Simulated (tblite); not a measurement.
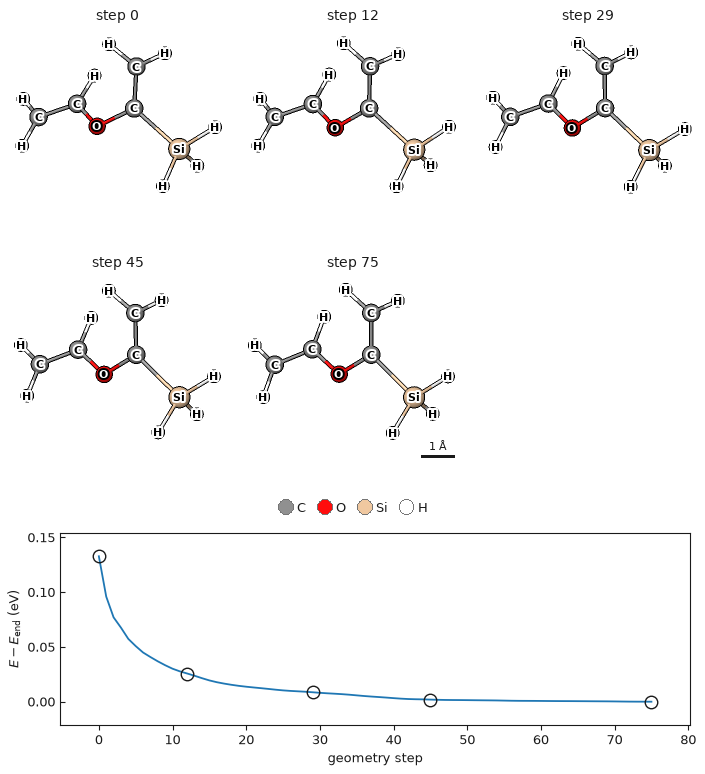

Frames of a relaxation of C4H8OSi, marked on the history of the run. A ball-and-stick model, seen at a tilt.

Theory: GFN2-xTB geometry optimisation, gas phase (tblite). 

**What happens along the run?**

After 75 geometry steps the energy has fallen by 0.133 eV. The atom that moves furthest after the best rigid fit is the O atom (0.30 Å). By element the largest moves are O 0.30 Å, H 0.29 Å, C 0.10 Å, Si 0.05 Å. Near-neighbour distances that change, for instance: C–O 1.404 → 1.372 Å, H–Si 1.491 → 1.464 Å, C–C 1.348 → 1.323 Å, C–Si 1.874 → 1.893 Å. Among the angles between lasting bonds that change: O–C–Si 114.3° → 108.7°, C–C–Si 122.7° → 126.3°, C–C–H 121.2° → 124.1°. Among other motions, groups turn about C–O by about 25°. The run took 0.39 s on 1 thread of Arm Neoverse V1, with other jobs on the host. From step 0 to 12: the O atom moves most (0.12 Å), energy −0.107 eV. From step 12 to 29: an H atom moves most (0.12 Å), energy −0.017 eV. From step 29 to 45: the O atom moves most (0.10 Å), energy −0.007 eV. From step 45 to 75: an H atom moves most (0.09 Å), energy −0.002 eV.
